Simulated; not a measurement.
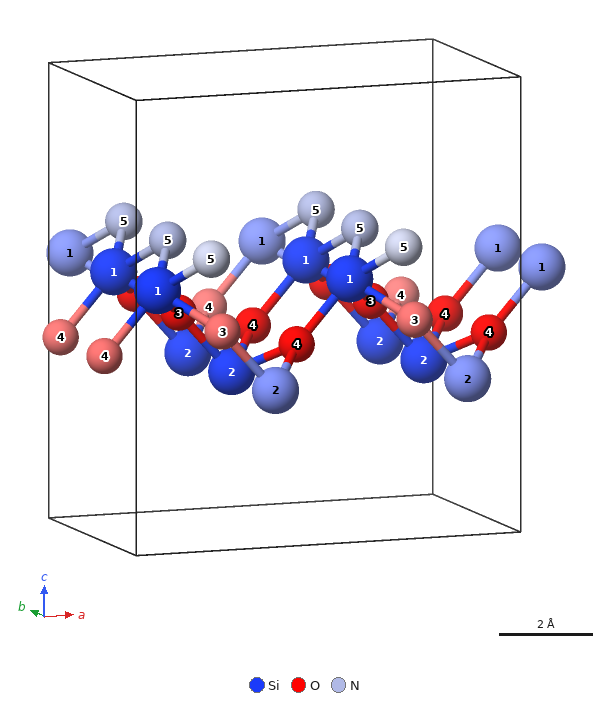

Fig. 1: The starting structure (ball-and-stick view of the 2 × 2 repeat of the cell, with the vacuum cut short, seen slightly off an axis; neighbours outside the cell are drawn fainter; atoms are numbered from 1 in the order of the input).

**Geometry relaxation of Si2NO2 (part 1 of 5)**

Si2NO2 (slab, 5 atoms in the cell), computed with DFT PBE+D3(BJ), scalar-relativistic, plane waves, PAW, PAW set soft_1.

The run did not end well. The input holds or restrains some coordinates. Figures and captions count atoms from 1; the log counts them from 0 in places.

The input
```yaml
crystal:
  lattice:
    - [4.4348229101, 0.0, 0.0]
    - [0.0, 2.6747402367, 0.0]
    - [0.0, 0.0, 17.6071906016]
  atoms:
    - { symbol: Si, position: [0.167983186, 0.25, 0.3468577549] }
    - { symbol: Si, position: [0.667983186, 0.75, 0.2271799114] }
    - { symbol: O, position: [0.392016814, 0.75, 0.304483056] }
    - { symbol: O, position: [0.892016814, 0.25, 0.2695546102] }
    - { symbol: "N", position: [0.3346498527, 0.75, 0.3952595645], spin: 3.0 }
basis:
  ecutwfc: 420
kpoints:
  mp_grid: { grid: [6, 10, 1] }
hamiltonian:
  xc: pbe
  pseudopotentials: { kind: paw, paw: { folder: soft_1 } }
  dispersion: d3bj
scf:
  occupations: { method: gaussian, width: 0.05 }
output:
  forces: true
  eigenvalues: true
  populations: true
magnetization:
  spin_polarized: true
relax:
  adjacent_minimum: "off"
  f_tol: 0.025
  max_steps: 16
  constraints: [{ sites: [0, 1, 2, 3] }, { sites: [4], fix: xy }]
efield:
  axis: 3
  dipole_correction: true
  ramp_width: 0.04
```

Hardware: 1 thread of Arm Neoverse N1, 98 GiB of memory available, shared host.

Command:
```bash
dft run input.yaml --threads 1 --pin off --max-ram 3072MiB --backend cpu --events-out ev --progress --plain --runs-dir out
```

Log
```
Engine: dft, aarch64-unknown-linux-gnu
Pseudopotentials: kind: paw
Pseudopotential: Si, paw, valence charge 4, recommended cutoff 420 eV (normal), [file]
Pseudopotential: O, paw, valence charge 6, recommended cutoff 420 eV (normal), [file]
Pseudopotential: N, paw, valence charge 5, recommended cutoff 420 eV (normal), [file]
Functional definition: PBE
  parameter kappa = 0.804
  parameter beta = 0.06672455060314922
  exchange = pbe_x(kappa = kappa, mu = beta*pi^2/3)
  correlation = pbe_c(beta = beta)
Crystal: 5 atoms, lattice volume = 208.856 Å³
Basis set: ecut = 420 eV, 4149 PW (Γ), exchange–correlation on 60×36×240 points (8 copies of the dense FFT grid, shifted against one another)
Bands: 19, of which v1, the nominal top of the filled ones, is band 13 counted from 1 (12 counted from 0)
Symmetry: 2 space group operations
k-points: 24 of 60 (time reversal used)
Non-local potential: Si, projectors of the file, l = 0: 2, l = 1: 2, l = 2: 1
Non-local potential: O, projectors of the file, l = 0: 2, l = 1: 2, l = 2: 1
Non-local potential: N, projectors of the file, l = 0: 2, l = 1: 2, l = 2: 1
PAW form: soft (Blöchl's): semilocal exchange-correlation on the pseudo side does not see the compensation charge
PAW one-centre angular grid: Si, 110 points (default); XC on 64 Gauss nodes
PAW one-centre angular grid: O, 110 points (default); XC on 64 Gauss nodes
PAW one-centre angular grid: N, 110 points (default); XC on 64 Gauss nodes
Initial density: superposition of atomic densities (neutral atoms: chi_scale 0, normalization atom)
Starting moments: Σ|m| = 3 μB on 1 of 5 sites
Initial wavefunctions: pseudopotential atomic-orbital guess
Functional: x = pbe(κ = 0.804, μ = 0.2195149727645171), c = pbe(β = 0.06672455060314922)
SCF iter   1: F=—  HF=-2788.852835 eV  |F-HF|=—  |Δ(HF+E_count)|=         —  Δρ=6.29e-2 (↑4.02e-2 ↓6.29e-2)  dr2=1.50e1  dr2_m=2.26e0  M=1.000 μB ∫|m|=1.357 μB  β_m=0.30  ethr=3.10e-3  p=0.000 e·Å  D=1.93e-6 V/Å  ΔV_dip=-0.00 eV  dr2_dipole=2.79e-1  V_vac-E_F(+/−)=5.93/5.93 eV  ⟨swp⟩=9.8  Hψ=6972  notcnv=0
efield: sawtooth ramp at fractional position 0.7912 (placed from the atoms, in the widest stretch of the axis that holds none; the zero of the levels goes with the place), width 0.0400; the density the first Hamiltonian is built on has a dipole p = 0.000 e·Å; the dipole correction subtracts the counter field D = 1.93e-6 V/Å, which shifts the + side's vacuum level by -0.00 eV against the − side's; the planar-averaged density in the ramp window peaks in size at 1.1e-6 e/Å³
preconditioner: auto → LDOS  [metal: Δε(μ)=0.030 eV  Ē_g=12.435 eV  σ=0.050 eV  W_gap=0.32  n_scr=24 (ndim 8)  ℏωp=11.6 eV  f_vac=0.630  D(μ)=0.70/eV (n_scr^D=4)]
spin=Collinear: LDOS preconditioning applied to the charge; magnetization (m = ρ↑ − ρ↓) channel mixes plain (no charge-response kernel on spin).
SCF iter   2: F=—  HF=-2786.964098 eV  |F-HF|=—  |Δ(HF+E_count)|=    1.89e0  Δρ=3.87e-2 (↑2.26e-2 ↓3.87e-2)  dr2=4.26e0  dr2_m=1.20e0  M=0.974 μB ∫|m|=1.222 μB  β_m=0.30  ethr=3.10e-3  p=-0.010 e·Å  D=-9.05e-3 V/Å  ΔV_dip=0.16 eV  dr2_dipole=1.69e-1  V_vac-E_F(+/−)=5.46/5.30 eV  ⟨swp⟩=3.1  Hψ=2345  notcnv=0  defer=92  κ⁻¹=1.0e0(r=1)
SCF iter   3: F=—  HF=-2786.567763 eV  |F-HF|=—  |Δ(HF+E_count)|=   3.96e-1  Δρ=2.35e-2 (↑2.35e-2 ↓2.08e-2)  dr2=2.03e-1  dr2_m=8.54e-1  M=0.735 μB ∫|m|=0.940 μB  β_m=0.30  ethr=3.10e-3  p=-0.041 e·Å  D=-3.57e-2 V/Å  ΔV_dip=0.63 eV  dr2_dipole=4.04e-3  V_vac-E_F(+/−)=4.97/4.34 eV  ⟨swp⟩=3.5  Hψ=2182  notcnv=0  defer=88  κ⁻¹=4.5e-2(r=2)
SCF iter   4: F=—  HF=-2786.814627 eV  |F-HF|=—  |Δ(HF+E_count)|=   2.47e-1  Δρ=1.71e-2 (↑1.68e-2 ↓1.71e-2)  dr2=8.37e-2  dr2_m=5.15e-1  M=0.648 μB ∫|m|=0.839 μB  β_m=0.30  ethr=8.12e-4  p=-0.042 e·Å  D=-3.63e-2 V/Å  ΔV_dip=0.64 eV  dr2_dipole=5.66e-4  V_vac-E_F(+/−)=4.94/4.30 eV  ⟨swp⟩=2.8  Hψ=1739  notcnv=0  defer=83  κ⁻¹=2.7e-3(r=3)
SCF iter   5: F=—  HF=-2786.978125 eV  |F-HF|=—  |Δ(HF+E_count)|=   1.63e-1  Δρ=1.30e-2 (↑1.30e-2 ↓1.26e-2)  dr2=3.13e-2  dr2_m=3.08e-1  M=0.627 μB ∫|m|=0.777 μB  β_m=0.30  ethr=3.35e-4  p=-0.047 e·Å  D=-4.05e-2 V/Å  ΔV_dip=0.71 eV  dr2_dipole=3.62e-3  V_vac-E_F(+/−)=4.82/4.11 eV  ⟨swp⟩=3.2  Hψ=1547  notcnv=0  defer=83  κ⁻¹=5.2e-4(r=4)
SCF iter   6: F=—  HF=-2787.068017 eV  |F-HF|=—  |Δ(HF+E_count)|=   8.99e-2  Δρ=1.05e-2 (↑1.05e-2 ↓1.00e-2)  dr2=1.59e-2  dr2_m=1.98e-1  M=0.557 μB ∫|m|=0.694 μB  β_m=0.30  ethr=1.25e-4  p=-0.045 e·Å  D=-3.90e-2 V/Å  ΔV_dip=0.69 eV  dr2_dipole=1.31e-3  V_vac-E_F(+/−)=4.77/4.08 eV  ⟨swp⟩=2.5  Hψ=1432  notcnv=0  defer=83  κ⁻¹=2.0e-4(r=5)
SCF iter   7: F=—  HF=-2787.121559 eV  |F-HF|=—  |Δ(HF+E_count)|=   5.35e-2  Δρ=8.35e-3 (↑7.87e-3 ↓8.35e-3)  dr2=3.95e-3  dr2_m=1.25e-1  M=0.505 μB ∫|m|=0.635 μB  β_m=0.67  ethr=6.36e-5  p=-0.042 e·Å  D=-3.68e-2 V/Å  ΔV_dip=0.65 eV  dr2_dipole=2.13e-5  V_vac-E_F(+/−)=4.76/4.11 eV  ⟨swp⟩=2.5  Hψ=1646  notcnv=0  defer=83
Mixer restart at iter 7: flushing history
spin-set hold released at iteration 7 (site moments contracting): the magnetisation degrees of freedom join the quasi-Newton model from the next iteration; the mixer history was flushed
SCF iter   8: F=—  HF=-2787.183792 eV  |F-HF|=—  |Δ(HF+E_count)|=   6.22e-2  Δρ=4.63e-3 (↑4.44e-3 ↓4.63e-3)  dr2=5.83e-3  dr2_m=3.75e-2  M=0.449 μB ∫|m|=0.546 μB  β_m=0.50  ethr=1.58e-5  p=-0.043 e·Å  D=-3.77e-2 V/Å  ΔV_dip=0.66 eV  dr2_dipole=1.51e-5  V_vac-E_F(+/−)=4.72/4.06 eV  ⟨swp⟩=2.4  Hψ=1896  notcnv=0  defer=84
density mixer auto → msr1: a metal under ldos (density of states about μ 0.85 of a free-electron gas's, 24 screened modes)
SCF iter   9: F=—  HF=-2787.219995 eV  |F-HF|=—  |Δ(HF+E_count)|=   3.62e-2  Δρ=1.72e-3 (↑1.72e-3 ↓1.33e-3)  dr2=5.77e-3  dr2_m=3.19e-3  M=0.319 μB ∫|m|=0.378 μB  β_m=0.75  ethr=1.58e-5  p=-0.046 e·Å  D=-3.96e-2 V/Å  ΔV_dip=0.70 eV  dr2_dipole=2.17e-4  V_vac-E_F(+/−)=4.72/4.02 eV  ⟨swp⟩=3.4  Hψ=2058  notcnv=0  defer=84
SCF iter  10: F=—  HF=-2787.232896 eV  |F-HF|=—  |Δ(HF+E_count)|=   1.29e-2  Δρ=1.12e-3 (↑1.12e-3 ↓9.81e-4)  dr2=6.19e-4  dr2_m=1.94e-3  M=0.183 μB ∫|m|=0.235 μB  β_m=0.88  ethr=1.58e-5  p=-0.044 e·Å  D=-3.79e-2 V/Å  ΔV_dip=0.67 eV  dr2_dipole=2.68e-5  V_vac-E_F(+/−)=4.76/4.10 eV  ⟨swp⟩=2.3  Hψ=1884  notcnv=0  defer=84
SCF iter  11: F=—  HF=-2787.239687 eV  |F-HF|=—  |Δ(HF+E_count)|=   6.79e-3  Δρ=1.48e-3 (↑1.48e-3 ↓1.25e-3)  dr2=4.28e-4  dr2_m=3.52e-3  M=0.042 μB ∫|m|=0.108 μB  β_m=0.38  ethr=2.48e-6  p=-0.044 e·Å  D=-3.84e-2 V/Å  ΔV_dip=0.68 eV  dr2_dipole=3.25e-5  V_vac-E_F(+/−)=4.80/4.12 eV  ⟨swp⟩=3.4  Hψ=2081  notcnv=0  defer=84
SCF iter  12: F=-2787.244122 eV  HF=-2787.243177 eV  |F-HF|=9.45e-4  |Δ(HF+E_count)|=   3.49e-3  Δρ=1.36e-3 (↑1.36e-3 ↓1.18e-3)  dr2=1.63e-3  dr2_m=2.81e-3  M=-0.009 μB ∫|m|=0.038 μB  β_m=0.64  ethr=1.71e-6  p=-0.045 e·Å  D=-3.92e-2 V/Å  ΔV_dip=0.69 eV  dr2_dipole=9.11e-5  V_vac-E_F(+/−)=4.84/4.15 eV  ⟨swp⟩=3.3  Hψ=2247  notcnv=0  defer=85
SCF iter  13: F=-2787.245738 eV  HF=-2787.245628 eV  |F-HF|=1.10e-4  |Δ(HF+E_count)|=   2.45e-3  Δρ=2.24e-4 (↑2.24e-4 ↓1.99e-4)  dr2=2.35e-5  dr2_m=8.09e-5  M=0.000 μB ∫|m|=0.022 μB  β_m=0.77  ethr=1.71e-6  p=-0.046 e·Å  D=-4.03e-2 V/Å  ΔV_dip=0.71 eV  dr2_dipole=2.26e-6  V_vac-E_F(+/−)=4.83/4.12 eV  ⟨swp⟩=3.6  Hψ=2169  notcnv=0  defer=86
SCF iter  14: F=-2787.245830 eV  HF=-2787.245815 eV  |F-HF|=1.50e-5  |Δ(HF+E_count)|=   1.87e-4  Δρ=6.89e-5 (↑6.89e-5 ↓6.59e-5)  dr2=5.13e-6  dr2_m=7.93e-6  M=-0.000 μB ∫|m|=0.009 μB  β_m=0.86  ethr=6.25e-8  p=-0.047 e·Å  D=-4.07e-2 V/Å  ΔV_dip=0.72 eV  dr2_dipole=4.26e-7  V_vac-E_F(+/−)=4.83/4.12 eV  ⟨swp⟩=16.0  Hψ=6661  notcnv=0
SCF iter  15: F=-2787.245847 eV  HF=-2787.245844 eV  |F-HF|=3.31e-6  |Δ(HF+E_count)|=   2.87e-5  Δρ=2.97e-5 (↑2.75e-5 ↓2.97e-5)  dr2=5.73e-7  dr2_m=1.37e-6  M=-0.000 μB ∫|m|=0.003 μB  β_m=0.93  ethr=2.05e-8  p=-0.047 e·Å  D=-4.09e-2 V/Å  ΔV_dip=0.72 eV  dr2_dipole=7.11e-10  V_vac-E_F(+/−)=4.83/4.11 eV  ⟨swp⟩=9.5  Hψ=4837  notcnv=0
SCF iter  16: F=-2787.245849 eV  HF=-2787.245849 eV  |F-HF|=5.58e-7  |Δ(HF+E_count)|=   4.93e-6  Δρ=2.17e-5 (↑2.17e-5 ↓1.84e-5)  dr2=3.26e-7  dr2_m=6.78e-7  M=0.000 μB ∫|m|=0.002 μB  β_m=0.95  ethr=2.29e-9  p=-0.047 e·Å  D=-4.09e-2 V/Å  ΔV_dip=0.72 eV  dr2_dipole=5.59e-13  V_vac-E_F(+/−)=4.83/4.11 eV  ⟨swp⟩=7.2  Hψ=4175  notcnv=0
SCF iter  17: F=-2787.245850 eV  HF=-2787.245850 eV  |F-HF|=1.68e-7  |Δ(HF+E_count)|=   1.26e-6  Δρ=5.14e-6 (↑5.14e-6 ↓5.09e-6)  dr2=3.74e-8  dr2_m=3.99e-8  M=-0.000 μB ∫|m|=0.000 μB  β_m=0.96  ethr=1.31e-9  p=-0.047 e·Å  D=-4.09e-2 V/Å  ΔV_dip=0.72 eV  dr2_dipole=1.33e-10  V_vac-E_F(+/−)=4.83/4.11 eV  ⟨swp⟩=6.1  Hψ=3901  notcnv=0
SCF iter  18: F=-2787.245850 eV  HF=-2787.245850 eV  |F-HF|=2.09e-8  |Δ(HF+E_count)|=   2.12e-7  Δρ=2.66e-6 (↑2.66e-6 ↓2.30e-6)  dr2=4.84e-9  dr2_m=1.07e-8  M=-0.000 μB ∫|m|=0.000 μB  β_m=0.98  ethr=1.50e-10  p=-0.047 e·Å  D=-4.09e-2 V/Å  ΔV_dip=0.72 eV  dr2_dipole=5.81e-11  V_vac-E_F(+/−)=4.83/4.11 eV  ⟨swp⟩=5.5  Hψ=2871  notcnv=0
SCF iter  19: F=-2787.245850 eV  HF=-2787.245850 eV  |F-HF|=2.27e-9  |Δ(HF+E_count)|=   2.67e-8  Δρ=6.81e-7 (↑6.81e-7 ↓6.47e-7)  dr2=5.97e-10  dr2_m=6.64e-10  M=0.000 μB ∫|m|=0.000 μB  ethr=1.94e-11  p=-0.047 e·Å  D=-4.09e-2 V/Å  ΔV_dip=0.72 eV  dr2_dipole=2.06e-11  V_vac-E_F(+/−)=4.83/4.11 eV  ⟨swp⟩=3.6  Hψ=2516  notcnv=0
at 1 of the mixer's solves, the last at iteration 11, it left a direction of its history that read negative out of its fit and stepped the other way along it
WARN: the starting moments were not kept: the SCF closed with an absolute magnetisation of 4.2e-5 μB, where they sum to 3 μB in size (1 site). That is at most 0.1 of that sum. Measured as dr2_m measures the in/out step, that magnetisation stands 4.3e-10 eV from none, at or under the dr2_threshold of 1.6e-5 eV: it is no larger than a step whose dr2_m would equal this threshold. The system may hold no moment; this SCF shows only that its start led to no more than that. To try another start: raise the starting moments (crystal.atoms[].spin, magnetization.per_species, magnetization.initial_magnetization, or on a non-collinear deck that types none of these the spinor_matrix: blocks that start its atoms; where the total moment is fixed, keep their sum and leave initial_magnetization as it is; typed ones take the place of any that the run laid by itself, positive ones on a crystal's lanthanoids without a Hubbard term where scf.initial_density.shell_occupations: [] is typed) or, if the notice of its spin-set hold's release reads "site moments contracting" or "site moments show no strong build", lengthen the hold (scf.mixing.spin_hold: { on: { confirm: 4 } }). Each may lead to a state that holds a moment. A second SCF, from the converged charge density, with the starting moments and any scf.initial_density.shell_occupations laid on it anew, would have followed, and was not run: the deck does not ask for one (magnetization.retry_lost_moments is false, the default). To let it run, set magnetization.retry_lost_moments: true and run the deck again, where that key's refused combinations let it; where memory then withholds it, that run's warning says so.
SCF 1 converged in 19 iterations: F = -2787.245850 eV  dr2 = 5.97e-10
  greatest PAW one-centre occupation: 0.872 electrons in one spin orbital (limit 2), on the O atom at site 2 (counted from 0), in its partial waves of l = 0
relax step   1: F+E_penalty+E_count = -2787.24585042 eV  Δ(F+E_penalty+E_count) = +0.000e0 eV  max|allowed force component| = 4.954e0 eV/Å  Δτ_max = 0.0000 Å  (19 SCF iters, dr2 threshold 1.56e-5 eV, accepted)
Initial density: handed on by an earlier stage of this run
Starting moments: Σ|m| = 3 μB on 1 of 5 sites; this step starts from the density that it was given
Initial wavefunctions: those handed on with the density
iter 1 solved again at ethr=3.05e-4 eV; its pass at ethr=3.10e-3 eV (dr2=7.63e-2 eV) is discarded
```
